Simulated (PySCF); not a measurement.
**Ti(OMe)F3 (CH3F3OTi): what the electrons do**

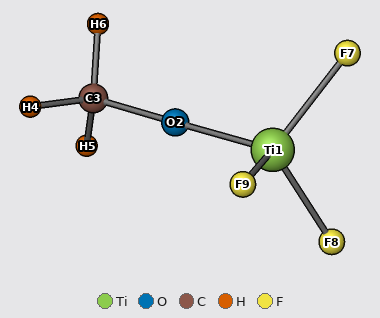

The molecule, with its atoms numbered as below. No frequency check shows the geometry to be a minimum.

Cartesian coordinates (Å):

```
Ti1      0.3924    0.0004   -0.0001
O2      -1.2641   -0.0061    0.0000
C3      -2.6572    0.0040    0.0000
H4      -3.0246    0.2365    1.0085
H5      -3.0263   -0.9834   -0.3042
H6      -3.0238    0.7634   -0.7043
F7       0.9831    1.1986   -1.0742
F8       0.9793   -1.5297   -0.5009
F9       0.9818    0.3309    1.5752
```

Part 1: Bonding charge

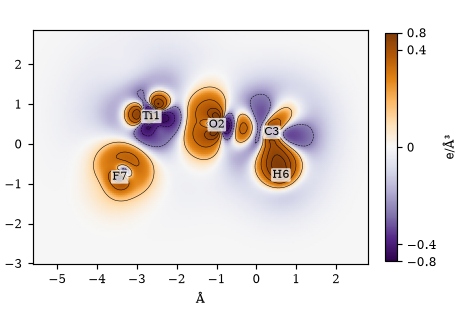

Deformation density (molecule less spherical, spin-averaged free atoms) in the plane of Ti1, O2, C3, H6 and F7; colour scale in e/Å³, logarithmic beyond ±0.1; orange: gain, purple: loss.

Method: BP86/def2-SVP; geometry: GFN2-xTB; program: PySCF. This is a single-reference result, which may miss multireference character in this system.

> How much density has each bond in this plane gained at its critical point, relative to the free atoms?

C3–H6: +0.69 e/Å³ at the bond critical point (bond length 1.10 Å, Mayer order 1.0). Ti1–F7: +0.07 e/Å³ at the bond critical point (bond length 1.71 Å, Mayer order 1.1); up to 0.6 Å beside the axis the gain reaches +0.23 e/Å³. Ti1–O2: +0.01 e/Å³ at the bond critical point (bond length 1.66 Å, Mayer order 1.2); up to 0.6 Å beside the axis the gain reaches +0.19 e/Å³. O2–C3: +0.01 e/Å³ at the bond critical point (bond length 1.39 Å, Mayer order 1.0); up to 0.6 Å beside the axis the gain reaches +0.24 e/Å³. In all, 2.0 electrons gather in the regions of gain relative to the promolecule. A small or negative value marks a very polar bond, one between electron-rich atoms, whose free-atom densities already overlap strongly, a long bond to a heavier atom, or a closed-shell contact such as a hydrogen bond.

> Where do the Hirshfeld charges lie?

The highest Hirshfeld charge is on Ti1 (+0.67 e), the lowest on F7, F8 and F9 (−0.21 e).

Part 2: Bond critical points

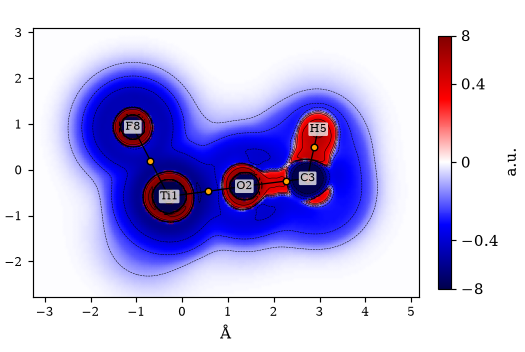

Negative Laplacian of the density (−∇²ρ) in the plane of Ti1, O2, C3, H5 and F8 (red positive, blue negative, colour scale in a.u., logarithmic beyond ±0.04), with bond paths and bond critical points (dots).

> Sort the bonds in the plane by the sign of ∇²ρ at their critical points.

Concentrated (∇²ρ < 0): C3–H5 (−1.04 a.u.); O2–C3 (−0.19 a.u.). Depleted (∇²ρ > 0): Ti1–O2 (+1.18 a.u., H = −0.084); Ti1–F8 (+1.13 a.u., H = −0.029). A positive Laplacian with negative H is typical of metal–ligand bonds.

> Where along O2–C3 does the critical point lie?

0.93 Å from O2 and 0.47 Å from C3.

Part 3: Local ionisation energy

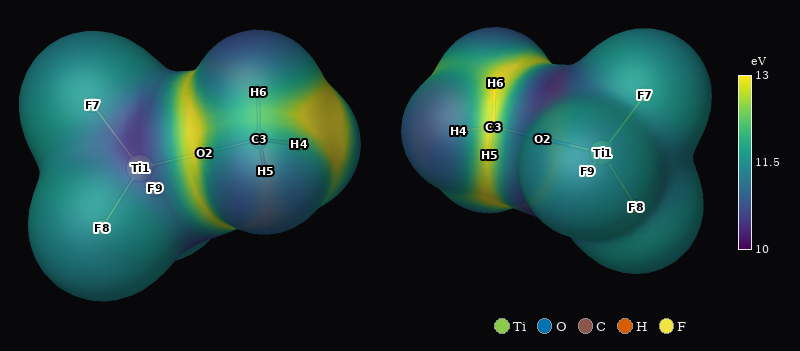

Average local ionisation energy on the surface of electron density 0.001 a.u. (back view left, front view right).

> Where are the most loosely bound electrons on this surface?

The lowest value is 10.3 eV, off the Ti1–O2 bond (2.0 to 2.1 Å from its atoms), and at like points elsewhere. Further minima include 10.8 eV, 1.4 Å from H4, and at like points elsewhere. For comparison, the highest occupied orbital lies at −8.0 eV.

> What volume does the surface enclose, and what is the dipole moment?

About 104 Å³; the dipole moment is 3.5 D.

Part 4: Localised orbitals

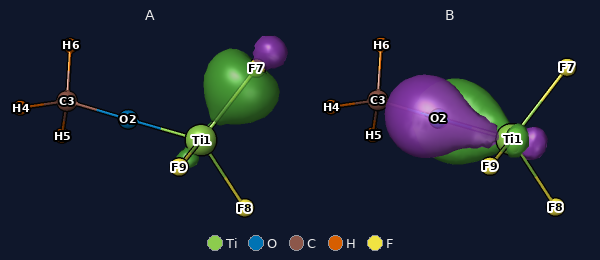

Intrinsic bond orbitals (IBO), occupied; each surface holds about 80 % of the orbital's density. Energies are diagonal elements of the Fock matrix.

PySCF calculation, TPSSh/def2-TZVP, gas phase; geometry: GFN2-xTB. This is a single-reference result, which may miss multireference character in this system.

> What does each orbital represent in a Lewis picture?

By panel:
- A: pair mostly on F7, shared in part with Ti1 (F7 86 %, Ti1 14 %; −19.1 eV)
- B: lone pair on O2, partly donated to Ti1 (O2 87 %, Ti1 12 %; −10.3 eV)

The PySCF runs shown took 47 s and 120 s on 1 thread of Intel(R) Xeon(R) Processor @ 2.50GHz (Skylake/Cascade Lake) (shared host).
